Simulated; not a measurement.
# Bands of InCl₃ bilayer along high-symmetry lines

InCl₃ bilayer; a = 6.464 Å in the plane. The plot shows bands calculated with the PBE functional (a plane-wave cutoff of 420 eV and 12 × 12 × 1 k-points). Zero is the top of the valence band.

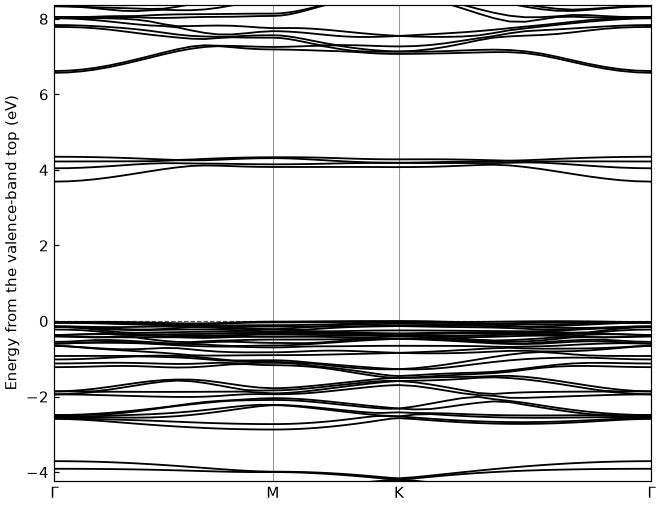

**Where on the path does the valence band peak?** At K. Another maximum, between Γ and K (about 37 % of the way from Γ), lies only 5 meV lower.

**Where does the lowest empty state lie?** At Γ.

**Is the gap on this path direct, and how large is it?** Indirect, 3.69 eV; the smallest vertical gap is 3.72 eV.

Gaps from PBE tend to fall short of measured ones, often by a third or more. Spin–orbit coupling is left out.

Cost of the run (SCF, bands and DOS, PBE-D3(BJ), InCl3, 16 atoms, k-mesh 12×12×1, cutoff 420 eV): 2.9 min of wall time on 4 threads of Arm Neoverse V1, shared host.
